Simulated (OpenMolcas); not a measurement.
# Excited-state calculation, with input and output: WCl₄O (part 1 of 3)

WCl₄O, computed with NEVPT2/ANO-R1, sfX2C (OpenMolcas 26.06).

The atoms were displaced at random from an optimised geometry.

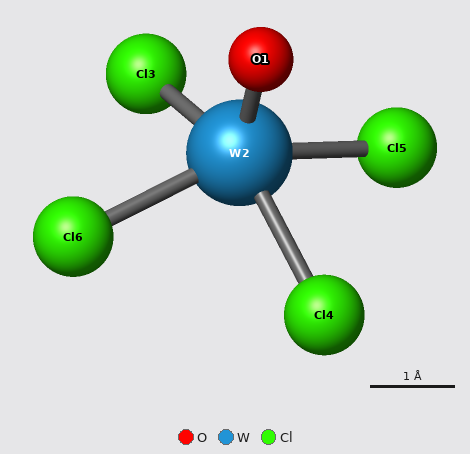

Figure 1. The input geometry (ball-and-stick view, seen at a tilt; atoms are numbered from 1 in the order of the input). Sticks mark near contacts.

The input:
```
* Cl4OW NEVPT2

&gateway
 coord
 6
 angstrom
 O        0.012558      -1.712503       0.141737
 W        0.125489      -0.057311       0.030553
 Cl       1.897547       0.545186       1.069420
 Cl      -1.922073       0.445251      -1.157864
 Cl       1.123570       0.318713      -1.985137
 Cl      -1.066530       0.671450       1.902300
 basis
 ANO-R1
 group
 NoSym
 ricd

&seward

&rasscf
 fileorb
 $CurrDir/step2.RasOrb
 spin
 1
 nactel
 2 0 0
 inactive
 74
 ras2
 2
 ciroot
 3 3 1
 orblisting
 Nothing
 orbappear
 Compact

&caspt2
 sc-nevpt2
 multistate
 all
```

Run as:
```bash
export MOLCAS_MEM=1860
pymolcas step3.inp > step3.log
```

Output:
```
--- Start Module: gateway ---

                                              &GATEWAY

                       available to each process: 1.9 GB of memory, 1 thread

++    Symmetry information:
      ---------------------

                    Character Table for C1

                             E
                    a        1  x, y, xy, Rz, z, xz, Ry, yz, Rx, I
--

++    Basis set information:
      ----------------------

      Basis set label: O.ANO-R...3S2P1D.

      Electronic valence basis set:
      ------------------
      Associated Effective Charge   8.000000 au
      Associated Actual Charge      8.000000 au
      Nuclear Model: Finite nucleus - Gaussian distribution
        Gaussian exponent, Xi/bohr**(-2):  5.86314E+08

      Shell  nPrim  nBasis  Cartesian Spherical Contaminant
         s      13       3        X
         p       8       2        X
         d       4       1                 X

      Basis set label: W.ANO-R...7S5P4D2F.

      Electronic valence basis set:
      ------------------
      Associated Effective Charge  74.000000 au
      Associated Actual Charge     74.000000 au
      Nuclear Model: Finite nucleus - Gaussian distribution
        Gaussian exponent, Xi/bohr**(-2):  1.48137E+08

      Shell  nPrim  nBasis  Cartesian Spherical Contaminant
         s      25       7        X
         p      20       5        X
         d      15       4                 X
         f      10       2                 X

      Basis set label: CL.ANO-R...4S3P1D.

      Electronic valence basis set:
      ------------------
      Associated Effective Charge  17.000000 au
      Associated Actual Charge     17.000000 au
      Nuclear Model: Finite nucleus - Gaussian distribution
        Gaussian exponent, Xi/bohr**(-2):  3.84638E+08

      Shell  nPrim  nBasis  Cartesian Spherical Contaminant
         s      17       4        X
         p      11       3        X
         d       7       1                 X
--

++    Molecular structure info:
      -------------------------

                    ************************************************
                    **** Cartesian Coordinates / bohr, angstrom ****
                    ************************************************

     Center  Label                x              y              z                     x              y              z
        1      O1               0.023731      -3.236162       0.267844              0.012558      -1.712503       0.141737
        2      W2               0.237140      -0.108302       0.057737              0.125489      -0.057311       0.030553
        3      CL3              3.585844       1.030252       2.020911              1.897547       0.545186       1.069420
        4      CL4             -3.632192       0.841402      -2.188046             -1.922073       0.445251      -1.157864
        5      CL5              2.123240       0.602280      -3.751365              1.123570       0.318713      -1.985137
        6      CL6             -2.015450       1.268857       3.594826             -1.066530       0.671450       1.902300

                    ***************************************
                    *    InterNuclear Distances / bohr    *
                    ***************************************

               1 O1            2 W2            3 CL3           4 CL4           5 CL5           6 CL6
    1 O1       0.000000
    2 W2       3.142164        0.000000
    3 CL3      5.827879        4.045266        0.000000
    4 CL4      6.001974        4.573533        8.357692        0.000000
    5 CL5      5.941011        4.309473        5.970054        5.968763        0.000000
    6 CL6      5.960055        4.413811        5.823112        6.019815        8.458108        0.000000

                    *******************************************
                    *    InterNuclear Distances / angstrom    *
                    *******************************************

               1 O1            2 W2            3 CL3           4 CL4           5 CL5           6 CL6
    1 O1       0.000000
    2 W2       1.662762        0.000000
    3 CL3      3.083981        2.140663        0.000000
    4 CL4      3.176108        2.420209        4.422700        0.000000
    5 CL5      3.143848        2.280475        3.159216        3.158533        0.000000
    6 CL6      3.153925        2.335688        3.081458        3.185549        4.475838        0.000000
--

            Nuclear Potential Energy           1706.29425659 au

--- Stop Module: gateway /rc=_RC_ALL_IS_WELL_ ---
--- Module gateway spent 41 seconds ---

--- Start Module: seward ---

                                              &SEWARD

                       available to each process: 1.9 GB of memory, 1 thread

               SEWARD will generate:
                  Multipole Moment integrals up to order  2
                  Kinetic Energy integrals
                  Nuclear Attraction integrals (finite nuclei - Gaussian type)
                  One-Electron Hamiltonian integrals
                  Velocity integrals
                  Relativistic X2C integrals
                  Orbital angular momentum around (  0.1358   0.1742   0.0106 )
                  Velocity quadrupole around (  0.1358   0.1742   0.0106 )
                  Atomic mean-field integrals
                  RI decomposed two-electron repulsion integrals stored Cholesky style
                   - acCD auxiliary basis
                   - CD Threshold:   1.00E-04

                   Integrals are discarded if absolute value <: 1.00E-14
                   Integral cutoff threshold is set to       <: 1.00E-16

            Nuclear Potential Energy           1706.29425659 au

      Basis set specifications :
      Symmetry species         a
      Basis functions          142

--- Stop Module: seward /rc=_RC_ALL_IS_WELL_ ---
--- Module seward spent 29 seconds ---

--- Start Module: rasscf ---

                                              &RASSCF

                       available to each process: 1.9 GB of memory, 1 thread

      Header of the ONEINT file:
      --------------------------

      OrdInt status: non-squared

      Cartesian coordinates in angstrom:
      -----------------------------------------------------
      No.  Label        X            Y            Z
      -----------------------------------------------------
       1   O1         0.01255800  -1.71250300   0.14173700
       2   W2         0.12548900  -0.05731100   0.03055300
       3   CL3        1.89754700   0.54518600   1.06942000
       4   CL4       -1.92207300   0.44525100  -1.15786400
       5   CL5        1.12357000   0.31871300  -1.98513700
       6   CL6       -1.06653000   0.67145000   1.90230000
      -----------------------------------------------------
      Nuclear repulsion energy = 1706.29425659

++    Wave function specifications:
      -----------------------------

      Number of closed shell electrons         148
      Number of electrons in active shells       2
      Max number of holes in RAS1 space          0
      Max nr of electrons in RAS3 space          0
      Number of inactive orbitals               74
      Number of active orbitals                  2
      Number of secondary orbitals              66
      Spin quantum number                      0.0
      State symmetry                             1
--

++    Orbital specifications:
      -----------------------

      Symmetry species                           1
                                                 a
      Frozen orbitals                            0
      Inactive orbitals                         74
      Active orbitals                            2
      RAS1 orbitals                              0
      RAS2 orbitals                              2
      RAS3 orbitals                              0
      Secondary orbitals                        66
      Deleted orbitals                           0
      Number of basis functions                142
--

++    CI expansion specifications:
      ----------------------------

      Number of CSFs                             3
      Number of spin combinations                3
      Number of determinants                     4
      Number of root(s) required                 3
      Root chosen for geometry opt.              3
      CI roots used                              1     2     3
      weights                                0.333 0.333 0.333
      highest root included in the CI            3
      max. size of the explicit Hamiltonian      3
--

++    Optimization specifications:
      ----------------------------

      RASSCF algorithm: LK RI/DF
      Maximum number of macro iterations       200
      Maximum number of SX iterations          100
      Threshold for RASSCF energy            1.000E-08
      Threshold for max MO rotation          1.000E-01
      Threshold for max BLB element          1.000E-04
      Level shift parameter                  5.000E-01
      Make Quasi-Newton update
--

      The MO-coefficients are taken from the file:
      step2.RasOrb
      Title: RASSCF average (pseudo-natural) orbitals

      Total molecular charge    0.00

      ************************************************************************************************************************
      *                                            Wave function control section                                             *
      ************************************************************************************************************************

                                         RASSCF iterations: Energy and convergence statistics
                                         ----------------------------------------------------

          iter iter root      energy       change     param      element    value   shift minimum  type update hh:mm:ss
 Nr of preliminary CI iterations:   1
      Total energies have been shifted. Add               -18000.00 au
        1   1   11    0   -55.46228234    0.00E+00  -8.64E-02   61  78 1  2.36E-01*  0.38   0.00    SX    NO    0:00:05
        2   1   11    0   -56.29728077   -8.35E-01* -8.17E-02   61  78 1  1.70E-01*  0.32   0.00    SX    NO    0:00:01
        3   1   12    0   -56.69694623   -4.00E-01*  8.96E-02   61  78 1  1.47E-01*  0.29   0.00    SX    NO    0:00:01
        4   1   11    0   -56.88906829   -1.92E-01* -6.07E-02   64  78 1 -1.09E-01*  0.26   0.00    SX    NO    0:00:01
        5   1   12    0   -56.97049183   -8.14E-02* -5.23E-02   61  78 1  7.34E-02*  0.26   2.30    LS   YES    0:00:01
        6   1   11    0   -57.00243343   -3.19E-02*  5.42E-02   61  78 1  6.07E-02*  0.25   1.45    QN   YES    0:00:01
        7   1   11    0   -57.02043194   -1.80E-02*  2.11E-02   64  78 1 -2.71E-02*  0.26   0.88    QN   YES    0:00:02
        8   1   11    0   -57.02630055   -5.87E-03*  3.04E-02   61  77 1 -9.85E-03*  0.26   2.06    QN   YES    0:00:03
        9   1   10    0   -57.03155306   -5.25E-03* -4.24E-02   75  79 1 -8.12E-03*  0.26   1.92    QN   YES    0:00:03
       10   1   11    0   -57.03617391   -4.62E-03* -7.17E-02   64  78 1  1.59E-02*  0.26   2.42    QN   YES    0:00:02
       11   1   11    0   -57.04295870   -6.78E-03* -1.03E-01*  64  78 1  2.47E-02*  0.26   2.35    QN   YES    0:00:01
       12   1   11    0   -57.05189378   -8.94E-03* -1.01E-01*  64  78 1  3.36E-02*  0.27   1.84    QN   YES    0:00:02
       13   1   11    0   -57.06046531   -8.57E-03* -8.29E-02   64  78 1  3.72E-02*  0.28   1.68    QN   YES    0:00:01
       14   1   11    0   -57.07004508   -9.58E-03*  8.04E-02   64  78 1  3.30E-02*  0.28   1.99    QN   YES    0:00:01
       15   1   10    0   -57.08377197   -1.37E-02*  5.59E-02   62  80 1 -2.20E-02*  0.28   2.04    QN   YES    0:00:03
       16   1   10    0   -57.09845982   -1.47E-02* -4.05E-02   61  80 1  1.47E-02*  0.28   1.80    QN   YES    0:00:01
       17   1   10    0   -57.10644262   -7.98E-03*  3.39E-02   61  79 1 -1.19E-02*  0.27   1.62    QN   YES    0:00:01
       18   1   10    0   -57.10987448   -3.43E-03*  3.15E-02   64  78 1 -1.21E-02*  0.27   1.86    QN   YES    0:00:02
       19   1   10    0   -57.11235446   -2.48E-03*  3.43E-02   64  78 1 -9.37E-03*  0.27   1.92    QN   YES    0:00:01
       20   1   10    0   -57.11426780   -1.91E-03* -2.88E-02   61  80 1 -6.38E-03*  0.27   1.80    QN   YES    0:00:01
       21   1    9    0   -57.11561182   -1.34E-03*  2.57E-02   61  80 1 -5.17E-03*  0.27   1.77    QN   YES    0:00:01
       22   1    9    0   -57.11665964   -1.05E-03* -3.34E-02   71  75 1 -4.40E-03*  0.27   1.88    QN   YES    0:00:01
       23   1    9    0   -57.11767969   -1.02E-03*  4.19E-02   62  76 1  5.49E-03*  0.27   1.89    QN   YES    0:00:01
       24   1    9    0   -57.11886306   -1.18E-03* -5.19E-02   62  76 1  6.67E-03*  0.27   1.85    QN   YES    0:00:02
       25   1   10    0   -57.12012758   -1.26E-03* -4.53E-02   61  80 1  6.79E-03*  0.27   1.74    QN   YES    0:00:01
       26   1   10    0   -57.12144696   -1.32E-03* -3.52E-02   61  80 1  6.73E-03*  0.27   1.71    QN   YES    0:00:01
       27   1    9    0   -57.12247469   -1.03E-03*  2.33E-02   61  80 1  4.06E-03*  0.27   1.74    QN   YES    0:00:01
       28   1    9    0   -57.12320367   -7.29E-04* -2.00E-02   64  79 1  3.84E-03*  0.26   1.51    QN   YES    0:00:01
       29   1    9    0   -57.12362366   -4.20E-04* -1.87E-02   64  79 1  3.40E-03*  0.26   1.67    QN   YES    0:00:01
       30   1    9    0   -57.12399176   -3.68E-04* -2.04E-02   61  80 1 -3.00E-03*  0.26   1.66    QN   YES    0:00:01
       31   1    9    0   -57.12428570   -2.94E-04* -2.04E-02   62  77 1  2.45E-03*  0.26   1.68    QN   YES    0:00:01
       32   1    9    0   -57.12451964   -2.34E-04*  1.57E-02   62  80 1 -2.51E-03*  0.26   1.65    QN   YES    0:00:01
       33   1    9    0   -57.12468199   -1.62E-04*  1.39E-02   64  79 1 -2.34E-03*  0.26   1.75    QN   YES    0:00:02
       34   1    9    0   -57.12480461   -1.23E-04*  1.20E-02   64  79 1 -1.61E-03*  0.26   1.71    QN   YES    0:00:01
       35   1    9    0   -57.12488968   -8.51E-05*  1.10E-02   61  80 1  1.07E-03*  0.26   1.76    QN   YES    0:00:01
       36   1    9    0   -57.12495421   -6.45E-05* -9.25E-03   62  80 1  1.08E-03*  0.26   1.73    QN   YES    0:00:01
       37   1    8    0   -57.12500083   -4.66E-05* -6.04E-03   64  79 1  9.89E-04*  0.26   1.70    QN   YES    0:00:01
       38   1    8    0   -57.12503201   -3.12E-05*  3.71E-03   64  79 1  8.25E-04*  0.26   1.59    QN   YES    0:00:01
       39   1    8    0   -57.12504876   -1.67E-05*  2.77E-03   62  78 1 -4.71E-04*  0.26   1.49    QN   YES    0:00:01
       40   1    8    0   -57.12505710   -8.35E-06* -1.74E-03   74  76 1 -3.30E-04*  0.26   1.40    QN   YES    0:00:01
       41   1    8    0   -57.12506172   -4.62E-06*  1.58E-03   62  80 1 -2.51E-04*  0.26   1.45    QN   YES    0:00:02
       42   1    7    0   -57.12506459   -2.86E-06*  9.89E-04   62  78 1  1.80E-04*  0.26   1.59    QN   YES    0:00:01
       43   1    7    0   -57.12506624   -1.66E-06*  6.93E-04   62  78 1  1.54E-04*  0.26   1.55    QN   YES    0:00:01
       44   1    7    0   -57.12506711   -8.63E-07*  5.44E-04   61  77 1 -1.21E-04*  0.26   1.65    QN   YES    0:00:01
       45   1    7    0   -57.12506765   -5.48E-07* -4.79E-04   69  78 1  7.75E-05   0.26   1.60    QN   YES    0:00:01
       46   1    7    0   -57.12506799   -3.35E-07*  4.33E-04   64  80 1 -5.44E-05   0.26   1.63    QN   YES    0:00:01
       47   1    7    0   -57.12506820   -2.05E-07*  3.55E-04   64  80 1 -4.78E-05   0.26   1.64    QN   YES    0:00:01
       48   1    6    0   -57.12506833   -1.32E-07* -3.25E-04   70  76 1 -3.64E-05   0.26   1.70    QN   YES    0:00:01
       49   1    6    0   -57.12506842   -9.37E-08* -2.69E-04   69  78 1 -3.48E-05   0.26   1.71    QN   YES    0:00:01
       50   1    6    0   -57.12506849   -6.46E-08* -1.92E-04   64  77 1  2.89E-05   0.26   1.65    QN   YES    0:00:02
       51   1    6    0   -57.12506853   -4.06E-08* -1.36E-04   64  79 1  2.30E-05   0.26   1.62    QN   YES    0:00:01
       52   1    6    0   -57.12506855   -2.39E-08* -1.06E-04   69  79 1 -1.60E-05   0.26   1.61    QN   YES    0:00:01
       53   1    6    0   -57.12506856   -1.41E-08*  8.16E-05   62  75 1  1.23E-05   0.26   1.63    QN   YES    0:00:01
       54   1    5    0   -57.12506857   -8.73E-09   6.58E-05   64  78 1  1.06E-05   0.26   1.62    QN   YES    0:00:01
      Convergence after 54 iterations
```

The OpenMolcas run behind this (6 atoms in its input) took 3.6 min (wall time) on one thread of Intel Xeon Platinum 8259CL (Skylake/Cascade Lake). The host was shared, so the time is rough.
